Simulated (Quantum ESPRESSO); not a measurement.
**AlN, zinc blende: the electronic dielectric constant against change of volume**

How does ε∞, from linear response (ph.x, fixed occupations, ions clamped), follow the change of volume?

Calculated with Quantum ESPRESSO 7.5, PBEsol, GBRV 1.5 ultrasoft potentials, cutoff 680 eV, Fermi–Dirac smearing 0.02 eV, k-mesh 11×11×11, no spin polarisation, no spin-orbit coupling.

Reference cell, relaxed at zero pressure with PBEsol (F-43m): a = 3.0967 Å, b = 3.0967 Å, c = 3.0967 Å, α = 60.00°, β = 60.00°, γ = 60.00°.

```
atom       x       y       z
  Al  0.0000  0.0000  0.0000
   N  0.7500  0.7500  0.7500
```

| change of volume (%) | V (Å³/atom) | ε∞ | gap (eV) |
| --- | --- | --- | --- |
| −6 | 9.869 | 4.547 | 3.202 |
| −4 | 10.079 | 4.580 | 3.194 |
| 0 | 10.499 | 4.651 | 3.177 |
| 2 | 10.709 | 4.691 | 3.168 |
| 4 | 10.919 | 4.732 | 3.159 |
| 6 | 11.129 | 4.775 | 3.149 |

**Question.** Give the ε∞ and the long-wavelength refractive index at x = -2, a row left out above (x is the first column).

Least squares with ε = e0 + e1 x + e2 x² gives e0 = 4.6516, e1 = 0.019007 and e2 = 0.0002655. At x = -2 this is 4.615, so n = √ε = 2.148. The run itself gives 4.614, so the estimate misses by 0.001, a rounding's worth.

Along the table the mean ε∞ rises wherever the smallest gap falls, which need not be its cause. Semilocal functionals tend to give ε∞ too large, the k-mesh wasn't converged for it (a zone-centred mesh of this size overestimates it where the gap is small), and polar lattice vibrations add to the static constant, which isn't calculated here.

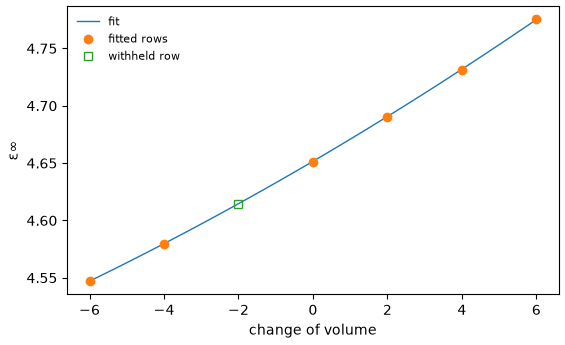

The fitted law, the rows behind it and the withheld row.

Wall times in the study that this comes from, which may hold more runs than are used here (Quantum ESPRESSO's pw.x, PBEsol, AlN, 2 atoms, k-mesh 11×11×11, cutoff 680.3 eV), all on 4 MPI ranks of Arm Neoverse V1, shared host:

| run | runs | wall time |
| --- | --- | --- |
| cell relaxation | 1 | 5.9 s |
| relaxation of atoms, bands at fixed density and linear response | 7 | 12 to 17 s each |

[Logs are printed without paths, hosts, clocks, repeated set-up lines and the standing remarks that a program may print on its own settings, such as how far it seeks lower states.]
